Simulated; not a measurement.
## WS2 monolayer (2H): optical mode 2 E' against strain, fitted and tested on a withheld row

System: WS2 monolayer (2H), 1 W and 2 S in the cell. From the study “WS2 monolayer (2H) under biaxial strain in the plane of the sheet”.

Method: DFT PBEsol, scalar-relativistic, plane waves, PAW; PAW set soft_1. Settings shared by all rows: cutoff 420 eV, 12×12×1 k-mesh. These are harmonic frequencies at zero temperature: anharmonic shifts, linewidths and thermal expansion are left out. Spin-orbit coupling is left out, which can matter for the heavy elements here. The starting cell was built on a prototype and not taken from a measurement. The PAW files were made for PBE; the program adapts parts of them to the functional of the run, but their partial waves stay those of PBE, an approximation that was not tested in this session. Only the zone centre was solved, so an instability at another wavevector cannot show here. In a sheet the LO-TO splitting vanishes at the zone centre, so no such term is missing here.

Optical modes are counted from below at rest and tracked from member to member by their patterns, and modes that stay within 0.3 cm⁻¹ of each other stand once; labels, where given, are those at rest; the cell is clamped and the atoms are relaxed.

Results; the value marked ? is withheld:

| strain (%) | optical mode 2 E' (cm⁻¹) |
| --- | --- |
| -3 | 364.41 |
| -2 | ? |
| -1 | 359.06 |
| 0 | 355.58 |
| 1 | 351.61 |
| 2 | 347.13 |
| 3 | 342.19 |
| 4 | 336.81 |
| 5 | 331.02 |

Q: Choose a law, fit it, and give the withheld optical mode 2 E' (strain = -2 %).

**Law.** A mode that keeps its pattern shifts smoothly with strain, linearly at first; a cubic holds the slope and its change. In symbols, ω = c0 + c1 x + c2 x² + c3 x³, x in %, with optical mode 2 E' in cm⁻¹.

**Fit.** Least squares on 8 rows gives c0 = 355.585, c1 = -3.7353, c2 = -0.25383 and c3 = 0.0036284.

| strain (%) | computed | fit | computed − fit |
| --- | --- | --- | --- |
| -3 | 364.41 | 364.408 | 0.002 |
| -1 | 359.06 | 359.063 | -0.003 |
| 0 | 355.58 | 355.585 | -0.005 |
| 1 | 351.61 | 351.599 | 0.011 |
| 2 | 347.13 | 347.128 | 0.002 |
| 3 | 342.19 | 342.193 | -0.003 |
| 4 | 336.81 | 336.815 | -0.005 |
| 5 | 331.02 | 331.016 | 0.004 |

At zero strain the mode shifts by -3.74 cm⁻¹, or -1.05 %, for each percent of strain.

**Prediction.** At strain = -2 % the law predicts 362.011 cm⁻¹. The computed value is 362.01 cm⁻¹, within one unit of its last digit of the prediction. The row lies between fitted rows, so this is an interpolation. The miss is of the size of the rounding of the printed values.

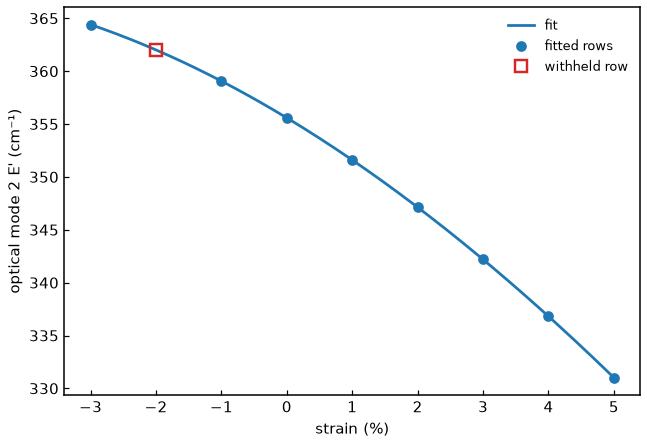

The rows, the fitted law and the withheld row.

Measured cost of this study's runs, whether or not they are used above (PBEsol, WS2, 3 atoms, k-mesh 12×12×1, cutoff 420 eV), all on 4 threads of Arm Neoverse V2, shared host:

| run | runs | wall time |
| --- | --- | --- |
| cell relaxation | 2 | 12 to 14 s each |
| DFPT phonons | 9 | 28 to 31 s each |
| relaxation of atoms | 8 | 9 to 10 s each |

[Hosts, paths, dates, database ids (printed as entryN), source tags and the programs' standing remarks are cut or masked in the printed files.]
